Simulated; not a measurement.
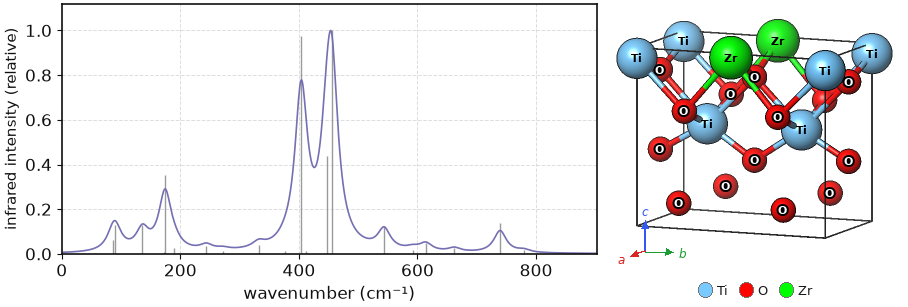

The picture above shows the infrared spectrum of the zone-centre phonons for ZrTi₃O₈, space group Pmm2 (No. 25) (cell built by us, not taken from a database). Lines are broadened by Lorentzians of 26 cm⁻¹ full width; the spectrum is scaled to its strongest line. These are zero-field (TO) frequencies; inactive modes don't show. The conventional cell is drawn beside the plot.

The given structure:
```
Ti O Zr
1.0
     3.69972    0.00000    0.00000
     0.00000    6.30272    0.00000
     0.00000    0.00000    5.55925
Ti O Zr
3 8 1
Direct
  0.50000 0.24939 0.54271
  0.00000 0.00000 0.94021
  0.50000 0.75061 0.54271
  0.50000 0.00000 0.38308
  0.00000 0.22218 0.14209
  0.00000 0.25200 0.66091
  0.50000 0.00000 0.82964
  0.50000 0.50000 0.35547
  0.00000 0.77782 0.14209
  0.00000 0.74800 0.66091
  0.50000 0.50000 0.82213
  0.00000 0.50000 0.97806
```

Method: perturbation theory at the zone centre of a relaxed insulator, optical modes (intensities summed over a level), dielectric tensors and Born charges, a negative frequency is imaginary, spin-unpolarised plane waves. Level: PBEsol.

- periodic directions: 3
- potentials: PAW
- wave cutoff: 420 eV
- k mesh: 6×4×4

Which are the strongest infrared lines?

Answer. The strongest infrared line is at 455.6 cm⁻¹, followed by 403.9 (97 % of it), 447.0 (44 % of it) and 174.4 (35 % of it).

Keep in mind: empty bands loosely converged; reference bands not vouched for.

The computed values:

```
frequency (cm⁻¹)  infrared ((debye/Å)²/amu)
            86.5                       8.43
            90.2                       17.7
           115.5                          0
           136.1                       17.7
           172.7                       1.41
           174.4                       48.9
           176.2                       0.56
           189.9                       3.84
           238.9                      0.001
           240.6                          0
           243.8                       4.94
           263.2                      0.089
           271.7                       1.81
           285.6                      0.054
           332.0                      0.043
           332.1                       5.28
           376.4                       1.68
           403.9                        134
           412.2                       2.02
           447.0                       60.6
           455.6                        138
           470.9                      0.016
           497.2                          0
           507.0                       0.01
           543.7                       17.5
           566.9                      0.005
           582.9                      0.004
           591.7                       2.59
           613.9                       6.75
           662.1                       3.45
           677.1                      0.011
           739.3                         19
           779.1                       2.31
```

Time and hardware: the PBEsol phonon run behind this took 42 s of wall time on one NVIDIA H100 GPU, with 2 threads of AMD EPYC 7R13 (Zen 3). The host was shared, and the program was a development build.
